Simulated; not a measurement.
Geometry relaxation of N₂O (charge −1)

- system: N₂O, charge −1, multiplicity 2
- method: wB97X-V/def2-SVP, UKS

The geometry comes from this level: PBE0-D4/def2-TZVP. Figures and captions count atoms from 1; the log counts them from 0 in places.

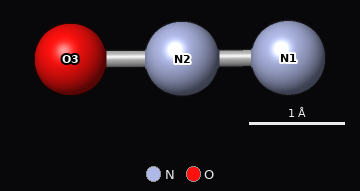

**Figure 1.** The starting structure (ball-and-stick view, seen at a tilt; atoms are numbered from 1 in the order of the input). Bond lengths as drawn: N–N 1.12 Å and N–O 1.17 Å.

### Summary

| quantity | value |
| --- | --- |
| outcome | converged |
| total energy | −184.425225 hartree |
| basis functions | 42 |
| largest force | 0.008 eV/Å |
| ⟨S²⟩ | 0.756 |
| SCF solution under orbital rotations | stable |
| hardware | 1 thread of Arm Neoverse V2, 24 GiB of memory available, shared host |
| wall time | 3.9 min |
| peak memory | 0.16 GiB |

### Input
```yaml
crystal:
  periodic: [false, false, false]
  atoms:
    - {symbol: N, position_ang: [-0.511700, 1.001300, -0.167900]}
    - {symbol: N, position_ang: [-0.008400, 0.016500, -0.002800]}
    - {symbol: O, position_ang: [0.520100, -1.017800, 0.170700]}
basis:
  gaussian:
    orbitals: def2-SVP
hamiltonian:
  xc: {name: wB97X-V}
relax: {}
magnetization:
  spin_polarized: true
  initial_magnetization: 1
total_charge: -1
```

Run as:
```bash
dft run job.yaml --threads 1 --pin off --max-ram 3480MiB --events-out events.jsonl --progress --plain --runs-dir runs
```

### The program's output
```
The last accepted step is kept in runs//last_step.txt (removed where the run ends without a failure and the disk answers)
Functional definition: wB97X-V
  name "wB97X-V"
  parameter omega = 0.3/bohr
  parameter cx = 0.167
  parameter cx1 = 0.603
  parameter cx2 = 1.194
  parameter css0 = 0.556
  parameter css1 = -0.257
  parameter cos0 = 1.219
  parameter cos1 = -1.850
  parameter b = 6.0
  parameter c = 0.01
  exchange = spin_sum(e_x_unif_sr(omega)*poly(b97_u_x, 1 - cx, cx1, cx2)) + cx*exact_x_sr(omega) + exact_x_lr(omega)
  correlation = spin_sum(e_c_pw_same_spin*poly(b97_u_same, css0, css1))
      + integral(e_c_pw_opposite_spin*poly(b97_u_opposite, cos0, cos1)) + vv10(b, c)
455 factors; integrals over basis functions are off by at most 3.4e-4 eV
90 factors; integrals over basis functions are off by at most 8.3e-6 eV
mean field evaluation 1: about -5012.7569 eV, gradient 3.0e1 eV
mean field evaluation 2: about -5011.2815 eV, gradient 3.7e1 eV
mean field evaluation 4: about -5016.0905 eV, gradient 2.1e0 eV
mean field evaluation 8: about -5016.1432 eV, gradient 1.1e-1 eV
mean field evaluation 16: about -5016.1433 eV, gradient 1.5e-4 eV
mean field evaluation 32: about -5016.1433 eV, gradient 8.5e-8 eV
mean field evaluation 64: about -5016.1433 eV, gradient 3.8e-8 eV
mean field -5016.14334920 eV, -184.3398680190 hartree, gradient 8.0e-9 eV, S^2 0.752521; 3 other end points of the search recorded, 0 dependent functions left out
the calculation of the forces begins
reference -5016.14334869 eV, -184.3398680003 hartree; 12, 11 occupied and 30, 31 virtual orbitals, 455 factors
WARN: the results are in doubt because the forces break the atoms' symmetry
relax step   1: F+E_penalty+E_count = -5016.14334920 eV  Δ(F+E_penalty+E_count) = +0.000e0 eV  max|allowed force component| = 1.062e1 eV/Å  Δτ_max = 0.0000 Å  (400 SCF iters, accepted)
these checks for a lower state are left out or cut short: starts, cluster_reference, orbital_swaps, neighbouring_geometries, increment
455 factors; integrals over basis functions are off by at most 4.9e-4 eV
90 factors; integrals over basis functions are off by at most 8.3e-6 eV
mean field evaluation 96: about -5016.9745 eV, gradient 1.8e-2 eV
mean field -5016.97450150 eV, -184.3704123026 hartree, gradient 2.2e-8 eV, S^2 0.753195; 0 other end points of the search recorded, 0 dependent functions left out
[... from here on the field's lines of each further geometry are left out, up to the last ...]
WARN: the results are in doubt because the forces break the atoms' symmetry
relax step   2: F+E_penalty+E_count = -5016.97450150 eV  Δ(F+E_penalty+E_count) = -8.312e-1 eV  max|allowed force component| = 1.228e0 eV/Å  Δτ_max = 0.0857 Å  (296 SCF iters, accepted)
WARN: the results are in doubt because the forces break the atoms' symmetry
relax step   3: F+E_penalty+E_count = -5016.98897374 eV  Δ(F+E_penalty+E_count) = -1.447e-2 eV  max|allowed force component| = 4.575e-1 eV/Å  Δτ_max = 0.0108 Å  (232 SCF iters, accepted)
relax step   4: F+E_penalty+E_count = -5016.99059488 eV  Δ(F+E_penalty+E_count) = -1.621e-3 eV  max|allowed force component| = 8.465e-2 eV/Å  Δτ_max = 0.0055 Å  (263 SCF iters, accepted)
relax step   5: F+E_penalty+E_count = -5016.99268664 eV  Δ(F+E_penalty+E_count) = -2.092e-3 eV  max|allowed force component| = 3.992e-1 eV/Å  Δτ_max = 0.0060 Å  (121 SCF iters, accepted)
relax step   6: F+E_penalty+E_count = -5017.12412440 eV  Δ(F+E_penalty+E_count) = -1.314e-1 eV  max|allowed force component| = 2.952e0 eV/Å  Δτ_max = 0.0468 Å  (63 SCF iters, accepted)
relax step   7: F+E_penalty+E_count = -5018.22552019 eV  Δ(F+E_penalty+E_count) = -1.101e0 eV  max|allowed force component| = 2.208e0 eV/Å  Δτ_max = 0.1806 Å  (47 SCF iters, accepted)
relax step   8: F+E_penalty+E_count = -5018.19934092 eV  Δ(F+E_penalty+E_count) = +2.618e-2 eV  max|allowed force component| = 3.357e0 eV/Å  Δτ_max = 0.1981 Å  (66 SCF iters, rejected (line search))
relax step   9: F+E_penalty+E_count = -5018.45931544 eV  Δ(F+E_penalty+E_count) = -2.338e-1 eV  max|allowed force component| = 9.823e-1 eV/Å  Δτ_max = 0.0990 Å  (49 SCF iters, accepted)
relax step  10: F+E_penalty+E_count = -5018.46597825 eV  Δ(F+E_penalty+E_count) = -6.663e-3 eV  max|allowed force component| = 6.452e-2 eV/Å  Δτ_max = 0.0101 Å  (43 SCF iters, accepted)
relax step  11: F+E_penalty+E_count = -5018.46602568 eV  Δ(F+E_penalty+E_count) = -4.743e-5 eV  max|allowed force component| = 1.092e-2 eV/Å  Δτ_max = 0.0006 Å  (33 SCF iters, accepted)
the calculation of the forces begins
reference -5018.46602720 eV, -184.4252248611 hartree; 12, 11 occupied and 30, 31 virtual orbitals, 455 factors
relax step  12: F+E_penalty+E_count = -5018.46602771 eV  Δ(F+E_penalty+E_count) = -2.023e-6 eV  max|allowed force component| = 7.430e-3 eV/Å  Δτ_max = 0.0003 Å  (31 SCF iters, accepted)
455 factors; integrals over basis functions are off by at most 6.5e-4 eV
90 factors; integrals over basis functions are off by at most 5.0e-6 eV
mean field evaluation 256: about -5018.4660 eV, gradient 3.9e-5 eV
```

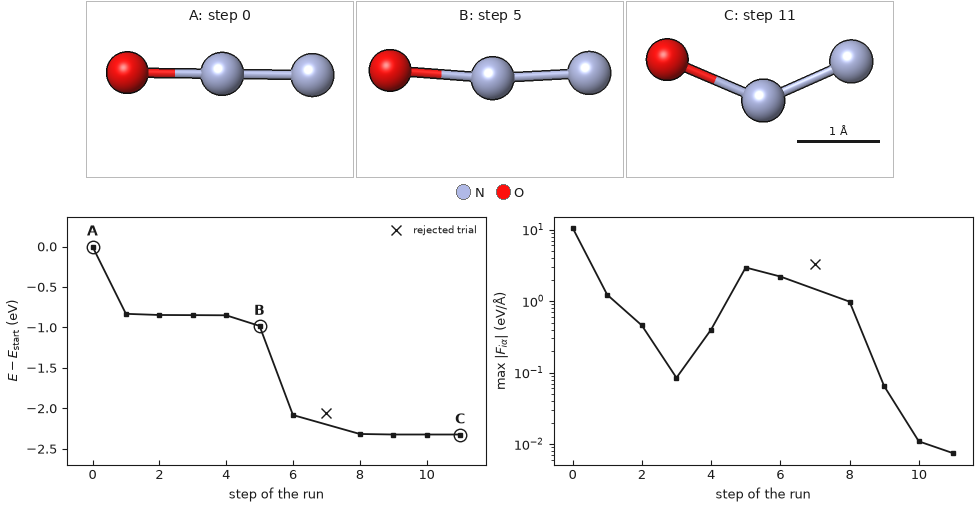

**Figure 2.** Frames of the relaxation (ball-and-stick view, seen at a tilt) above the curves, on which the letters mark them (the first geometry is step 0 here and step 1 in the log).

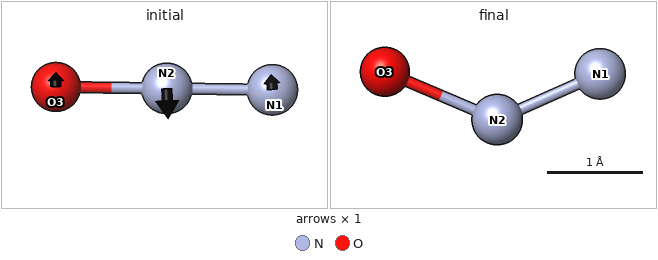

**Figure 3.** Before (left) and after (right) the relaxation, at one scale (ball-and-stick view, seen at a tilt). The black arrows give the displacements, at true length. The energy falls by 2.323 eV in 11 geometry steps. The largest force component goes from 11 to 0.0074 eV/Å. The line search rejected the trial step at point 7 (counted from 0) and went back. N2 moves most after the best rigid fit: 0.33 Å. Largest moves by element: N 0.33 Å, O 0.16 Å. Among the contacts that change: N2–O3 1.174 → 1.288 Å, N1–N2 1.118 → 1.197 Å. Among the angles that change: N1–N2–O3 180.0° → 133.1°. (Atoms are counted from 1 in the order of the input.)

```
mean field -5018.46602771 eV, -184.4252248797 hartree, gradient 4.1e-5 eV, S^2 0.755568; 1 other end points of the search recorded, 0 dependent functions left out
the calculation of the forces begins
reference -5018.46602720 eV, -184.4252248611 hartree; 12, 11 occupied and 30, 31 virtual orbitals, 455 factors
Total energy: -5018.46602720 eV, -184.4252248611 hartree
Atom 0 at    -0.467498     1.034642    -0.006969 Å, force     0.002554    -0.007430    -0.002135 eV/Å
Atom 1 at    -0.088748    -0.058635    -0.313077 Å, force     0.001665     0.001462     0.006316 eV/Å
Atom 2 at     0.556246    -0.976007     0.320046 Å, force    -0.004219     0.005968    -0.004182 eV/Å
Dipole moment:    -0.008037    -0.051394    -0.084682 e Å
```

### Trajectory as extended XYZ (Å, eV, eV/Å), 12 frames, from step=1 to step=12
```
3
Properties=species:S:1:pos:R:3:forces:R:3 step=1 energy=-5016.14335
N    -0.5117    1.0013   -0.1679   -5.4256  10.6167  -1.7781
N    -0.0084    0.0165   -0.0028    1.6961  -3.3185   0.5522
O     0.5201   -1.0178    0.1707    3.7294  -7.2982   1.2259
3
Properties=species:S:1:pos:R:3:forces:R:3 step=2 energy=-5016.97450
N    -0.5503    1.0768   -0.1805   -0.0066   0.0145  -0.0007
N    -0.0052    0.0102   -0.0018   -0.6216   1.2133  -0.2070
O     0.5555   -1.0870    0.1823    0.6282  -1.2278   0.2077
3
Properties=species:S:1:pos:R:3:forces:R:3 step=3 energy=-5016.98897
N    -0.5527    1.0816   -0.1813    0.0496  -0.0941   0.0189
N    -0.0076    0.0150   -0.0026   -0.2368   0.4575  -0.0830
O     0.5604   -1.0966    0.1839    0.1872  -0.3634   0.0640
3
Properties=species:S:1:pos:R:3:forces:R:3 step=4 energy=-5016.99060
N    -0.5537    1.0838   -0.1815    0.0501  -0.0846   0.0328
N    -0.0092    0.0176   -0.0035   -0.0281   0.0287  -0.0412
O     0.5629   -1.1014    0.1850   -0.0220   0.0559   0.0084
3
Properties=species:S:1:pos:R:3:forces:R:3 step=5 energy=-5016.99269
N    -0.5520    1.0826   -0.1783   -0.0115   0.1824   0.1916
N    -0.0107    0.0163   -0.0091   -0.0565  -0.2012  -0.3992
O     0.5627   -1.0989    0.1874    0.0679   0.0188   0.2076
3
Properties=species:S:1:pos:R:3:forces:R:3 step=6 energy=-5017.12412
N    -0.5439    1.0836   -0.1550    0.2082   0.7747   1.5108
N    -0.0225    0.0064   -0.0533   -0.5213  -1.2586  -2.9517
O     0.5664   -1.0900    0.2083    0.3131   0.4839   1.4409
3
Properties=species:S:1:pos:R:3:forces:R:3 step=7 energy=-5018.22552
N    -0.5046    1.0720   -0.0623    0.8192  -0.7436   1.3175
N    -0.0673   -0.0335   -0.2236   -0.5465  -0.5935  -2.2083
O     0.5718   -1.0385    0.2860   -0.2727   1.3371   0.8907
3
Properties=species:S:1:pos:R:3:forces:R:3 step=8 energy=-5018.19934 accepted=F
N    -0.4452    1.0276    0.0452    0.3552  -2.1997  -1.7225
N    -0.1157   -0.0784   -0.4104    0.5471   1.5288   3.3570
O     0.5608   -0.9492    0.3652   -0.9023   0.6709  -1.6344
3
Properties=species:S:1:pos:R:3:forces:R:3 step=9 energy=-5018.45932
N    -0.4628    1.0260   -0.0047   -0.3807   0.9823   0.1652
N    -0.0915   -0.0558   -0.3171    0.3177  -0.8202  -0.1383
O     0.5543   -0.9703    0.3218    0.0630  -0.1621  -0.0269
3
Properties=species:S:1:pos:R:3:forces:R:3 step=10 energy=-5018.46598
N    -0.4676    1.0346   -0.0072    0.0093  -0.0247  -0.0049
N    -0.0883   -0.0592   -0.3125   -0.0382   0.0645  -0.0251
O     0.5558   -0.9754    0.3197    0.0289  -0.0398   0.0299
3
Properties=species:S:1:pos:R:3:forces:R:3 step=11 energy=-5018.46603
N    -0.4675    1.0345   -0.0071   -0.0010   0.0044   0.0025
N    -0.0886   -0.0587   -0.3128   -0.0065   0.0056  -0.0109
O     0.5561   -0.9758    0.3199    0.0076  -0.0100   0.0084
3
Properties=species:S:1:pos:R:3:forces:R:3 step=12 energy=-5018.46603
N    -0.4675    1.0346   -0.0070    0.0026  -0.0074  -0.0021
N    -0.0887   -0.0586   -0.3131    0.0017   0.0015   0.0063
O     0.5562   -0.9760    0.3200   -0.0042   0.0060  -0.0042
```

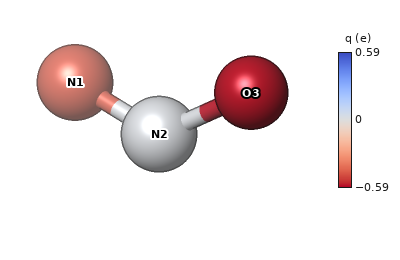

**Figure 4.** Mulliken charges, as the colour of each atom (ball-and-stick view, seen at an oblique angle; atoms are numbered from 1 in the order of the input). By element: N −0.45 to +0.02 and O −0.56 e.
